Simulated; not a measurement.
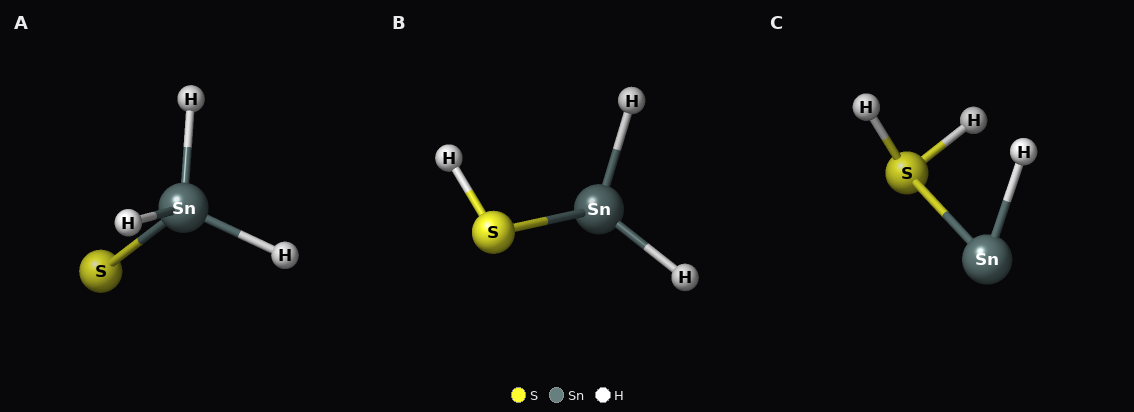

3 stationary structures of one formula. Charge 0, doublet. Geometries: PBE0-D4/def2-TZVP. Electronic energies: PBE-D4/def2-TZVPP, without zero-point energy. No frequency run is at hand to confirm each as a minimum.

Which is lowest in energy, and by how much?

Answer. B is lowest (C1); C lies 39.1 kJ/mol above it, A lies 85.8 kJ/mol above it.

Run times: 3 timed runs behind this (PBE-D4/def2-TZVPP; inputs of 5 atoms) took 1.6 to 7.5 s of wall time each, on 2 threads of Arm Neoverse V2. The hosts were shared, so the times are rough. The program was a development build.
